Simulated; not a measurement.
# PH₄− (triplet): inputs that go wrong at a displaced geometry (v1)

2 inputs are run for PH₄− (triplet) as typed; the log has to tell whether the result can be used and what must change.

Method: the settings change from run to run; program: unnamed code, Gaussian basis.

24 further runs of the same task are left out: 4 for a known fault of the program, 7 that didn't finish, 13 set aside as unsound or not needed.

## 1. The geometry

The geometry is a PBE0/def2-TZVPD stationary point (not a proven minimum) with its atoms shifted at random (size 0.040 Å).

5 atoms, charge -1, spin multiplicity 3.

Atoms are counted from 1 here; the program's logs count them from 0.

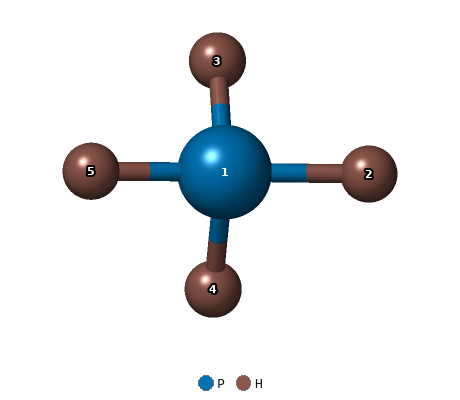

The structure; phosphorus blue, hydrogen brown; atoms are numbered from 1 in the order of the file.

## 2. Try 1

File in.yaml:

```yaml
crystal:
  periodic: [false, false, false]
  atoms:
    - {symbol: P, position_ang: [0.044714, -0.000113, 0.004732]}
    - {symbol: H, position_ang: [0.184584, -0.016255, -1.511161]}
    - {symbol: H, position_ang: [-0.771618, 1.212447, -0.049034]}
    - {symbol: H, position_ang: [-0.874395, -1.189151, -0.019232]}
    - {symbol: H, position_ang: [0.087386, -0.003580, 1.434019]}
basis:
  gaussian: {orbitals: STO-3G, point_charges: [{charge: -1.00, position_ang: [3.130, 0.845, 0.711]}]}
total_charge: -1
magnetization: {spin_polarized: false, initial_magnetization: 2}
correlation: {active_space: {window: {electrons: 4, orbitals: 4}, states: [{multiplicity: 3, weights: [1, 1]}], root: 2}}
accuracy: high
```

On the command line:

```console
dft run in.yaml --threads 1 --pin off --events-out ev --progress --plain --max-ram 2393MiB
```

Log:

```text
Error: the active space averages no state 2, counted from zero
```

Run time: 0.03 s. Hardware: 1 thread of Arm Neoverse V1, shared host.

**Diagnosis.** The run was refused. The root asked for lies beyond the states averaged. To mend it, average more states or name a lower root.

## 3. Try 2

File in.yaml:

```yaml
crystal:
  periodic: [false, false, false]
  atoms:
    - {symbol: P, position_ang: [0.044714, -0.000113, 0.004732]}
    - {symbol: H, position_ang: [0.184584, -0.016255, -1.511161]}
    - {symbol: H, position_ang: [-0.771618, 1.212447, -0.049034]}
    - {symbol: H, position_ang: [-0.874395, -1.189151, -0.019232]}
    - {symbol: H, position_ang: [0.087386, -0.003580, 1.434019]}
basis:
  gaussian: {orbitals: def2-SVP}
total_charge: -1
magnetization: {spin_polarized: false, initial_magnetization: 2}
hamiltonian: {xc: r2scan}
correlation: {method: sc_nevpt2, electrons: valence, active_space: {window: {electrons: 4, orbitals: 4}}}
```

Same command.

Log:

```text
Error: invalid value for `correlation.active_space`: it starts from restricted Hartree–Fock orbitals; set hamiltonian.xc: hf without magnetization.spin_polarized
```

Run time: 0.03 s. Hardware: 1 thread of Arm Neoverse V1, shared host.

What is wrong: The run was refused. An active space is asked on a functional's orbitals. To mend it, start from Hartree-Fock.

## 4. Summary

```tsv
try	level	ended	cause	time
1	CASSCF(4,4)/STO-3G	refused	the root asked for lies beyond the states averaged	0.03 s
2	NEVPT2(4,4)/def2-SVP	refused	an active space is asked on a functional's orbitals	0.03 s
```

2 refused.
